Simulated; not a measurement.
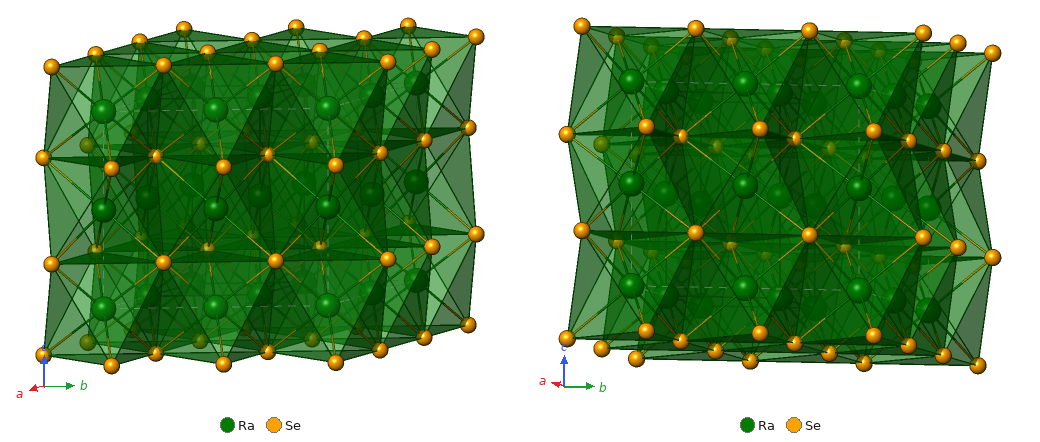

Polyhedra are drawn about Ra (bonds: Ra–Se below 3.8 Å); other atoms are plain spheres. Two views of the same piece.

RaSe (space group P6_3/mmc, No. 194): the geometry relaxed at fixed volume with DFT PBEsol, scalar-relativistic, plane waves, PAW; the starting structure was generated, so it need not be a known form of this composition.

**What figure surrounds each Ra atom, and what does it share with the other drawn polyhedra?**

Ra: RaSe6 octahedron, sharing edges with six neighbours, corners with twelve neighbours and faces with two neighbours.

**How do these polyhedra hang together as a whole?**

They form a three-dimensional framework of corner-, edge- and face-sharing octahedra.

**How far apart are the centres of linked polyhedra?**

Centre to centre across a shared edge: 4.65 Å; across a shared corner: 6.20 Å; across a shared face: 4.09 Å.

The PBEsol fixed-volume relaxation behind this (4 atoms in its input) needed 9.7 s of wall time on 4 threads of Arm Neoverse V1. The host was shared with other jobs. The program was a development build.
